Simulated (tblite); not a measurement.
# IPEA1-xTB (GBSA water) run of C2H6FGa (SMILES C[CH](F)[GaH2])

Aim: the vertical singlet–triplet gap of C2H6FGa at IPEA1-xTB (GBSA water), from 2 runs. 

Program for the calculation: tblite 0.8.0.

5 further runs of the same task are left out: 5 set aside as unsound or not needed.

## Step 1: Starting point

C2H6FGa: 10 atoms, total charge 0, spin state singlet. As SMILES, `C[CH](F)[GaH2]`. The shape comes from GFN2-xTB, which is rough for such elements, and wasn't checked as a minimum.

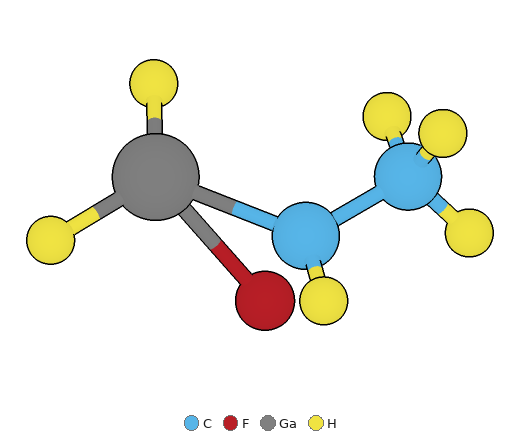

The structure, seen from a chosen angle (carbon blue, fluorine red, gallium grey, hydrogen yellow).

## Step 2: The energy at IPEA1-xTB (GBSA water)

Input file calc.py:

```python
import json
import numpy as np
from ase import Atom, Atoms
from tblite.ase import TBLite
from ase.units import Hartree
from ase.units import Debye

molecule = Atoms([
    Atom("C", (-0.154190, -0.284830, -1.352680)),
    Atom("C", (-0.238950, -0.585970, 0.123020)),
    Atom("F", (-1.248340, 0.384900, 0.703350)),
    Atom("Ga", (0.751780, 0.543710, 1.464310)),
    Atom("H", (-1.129910, -0.341380, -1.835630)),
    Atom("H", (0.256700, 0.717680, -1.503150)),
    Atom("H", (0.512020, -1.010390, -1.816390)),
    Atom("H", (-0.710800, -1.551750, 0.322840)),
    Atom("H", (0.629830, 0.249900, 2.987220)),
    Atom("H", (1.331870, 1.878140, 0.907100)),
])
start = molecule.get_positions()

molecule.calc = TBLite(
    method="IPEA1-xTB",
    charge=0,
    multiplicity=1,
    spin_polarization=1.0,
    solvation=("gbsa", "water"),
)
print(f"Energy: {molecule.get_potential_energy() / Hartree:.6f} Eh")
print(f"Dipole: {np.linalg.norm(molecule.get_dipole_moment()) / Debye:.4f} D")
for a, q in zip(molecule, molecule.get_charges()):
    print(f"{a.symbol}{a.index + 1} {q:+.4f}")
json.dump(dict(energy=molecule.get_potential_energy(), forces=molecule.get_forces().tolist(), dipole=molecule.get_dipole_moment().tolist(), charges=molecule.get_charges().tolist(),
               symbols=molecule.get_chemical_symbols(), start=start.tolist(), final=molecule.positions.tolist()), open("results.json", "w"))
```

Started as:

```bash
python calc.py
```

The log of the run:

```text
------------------------------------------------------------
  cycle        total energy    energy error   density error
------------------------------------------------------------
      1     -15.00915954223  -1.5162351E+01   2.9968812E-01
      2     -15.04508598278  -3.5926441E-02   1.7647737E-01
      3     -15.01344876625   3.1637217E-02   6.6572278E-02
      4     -15.04954236506  -3.6093599E-02   1.4126632E-02
      5     -15.05126572330  -1.7233582E-03   1.4230522E-03
      6     -15.05127505361  -9.3303100E-06   7.3174056E-04
      7     -15.05127620294  -1.1493279E-06   1.8339574E-04
      8     -15.05127622776  -2.4821563E-08   6.1538710E-05
      9     -15.05127623642  -8.6531688E-09   6.8891402E-06
------------------------------------------------------------

 total:                                   0.006 sec
Energy: -15.051276 Eh
Dipole: 2.6349 D
C1 -0.0509
C2 +0.0347
F3 -0.2009
Ga4 +0.1261
H5 +0.0439
H6 +0.0365
H7 +0.0561
H8 +0.0666
H9 -0.0526
H10 -0.0596
```

Run time: 0.16 s. Hardware: 1 thread of AMD EPYC 9R45 (Zen 5), shared host.

## Step 3: The triplet, same level

Input file script.py:

```python
"""IPEA1-xTB single point with ASE"""
import json
import numpy as np
from ase import Atom, Atoms
from tblite.ase import TBLite
from ase.units import Hartree
from ase.units import Debye

atoms = Atoms([
    Atom("C", (-0.154190, -0.284830, -1.352680)),
    Atom("C", (-0.238950, -0.585970, 0.123020)),
    Atom("F", (-1.248340, 0.384900, 0.703350)),
    Atom("Ga", (0.751780, 0.543710, 1.464310)),
    Atom("H", (-1.129910, -0.341380, -1.835630)),
    Atom("H", (0.256700, 0.717680, -1.503150)),
    Atom("H", (0.512020, -1.010390, -1.816390)),
    Atom("H", (-0.710800, -1.551750, 0.322840)),
    Atom("H", (0.629830, 0.249900, 2.987220)),
    Atom("H", (1.331870, 1.878140, 0.907100)),
])
start = atoms.get_positions()

atoms.calc = TBLite(
    method="IPEA1-xTB",
    charge=0,
    multiplicity=3,
    spin_polarization=1.0,
    solvation=("gbsa", "water"),
)
print(f"Potential energy: {atoms.get_potential_energy() / Hartree:.6f} Eh")
print(f"Dipole: {np.linalg.norm(atoms.get_dipole_moment()) / Debye:.4f} D")
print("Charges:", np.round(atoms.get_charges(), 4))
json.dump(dict(energy=atoms.get_potential_energy(), forces=atoms.get_forces().tolist(), dipole=atoms.get_dipole_moment().tolist(), charges=atoms.get_charges().tolist(),
               symbols=atoms.get_chemical_symbols(), start=start.tolist(), final=atoms.positions.tolist()), open("results.json", "w"))
```

Started as:

```bash
python script.py
```

The log of the run:

```text
------------------------------------------------------------
  cycle        total energy    energy error   density error
------------------------------------------------------------
      1     -14.70669180798  -1.4859883E+01   3.0148732E-01
      2     -14.73313923454  -2.6447427E-02   2.0100460E-01
      3     -14.60881872304   1.2432051E-01   1.5360584E-01
      4     -14.81832455603  -2.0950583E-01   4.4723041E-02
      5     -14.83916169266  -2.0837137E-02   1.7084250E-02
      6     -14.83999128666  -8.2959400E-04   1.0729263E-02
      7     -14.84000838152  -1.7094853E-05   3.3871865E-03
      8     -14.84007783647  -6.9454956E-05   1.4508690E-03
      9     -14.84007915985  -1.3233818E-06   7.4303181E-04
     10     -14.84008031304  -1.1531914E-06   1.6996207E-04
     11     -14.84008034449  -3.1450316E-08   3.5211905E-05
     12     -14.84008034585  -1.3564350E-09   1.5091788E-05
------------------------------------------------------------

 total:                                   0.007 sec
Potential energy: -14.840080 Eh
Dipole: 3.7763 D
Charges: [-0.0306  0.0812 -0.2118  0.1508  0.0635  0.0447  0.0343  0.0539 -0.0872
 -0.0987]
```

It took 0.12 s on 1 thread of AMD EPYC 9R45 (Zen 5), shared host.

## Step 4: Results

At IPEA1-xTB (GBSA water):

```
                                        quantity         value
                           singlet: total energy  -15.05128 Eh
                          singlet: dipole moment        2.63 D
               singlet: largest force on an atom    0.693 eV/Å
                           triplet: total energy  -14.84008 Eh
                          triplet: dipole moment        3.78 D
               triplet: largest force on an atom    5.366 eV/Å
vertical energy of the triplet above the singlet      5.747 eV
```

At this shape the triplet lies 5.75 eV (554 kJ/mol) above the singlet. The largest force (singlet) is 0.69 eV/Å: the shape isn't a stationary point for this species at this level. Mulliken charges (triplet) run from -0.21 on F3 to +0.15 on Ga4.
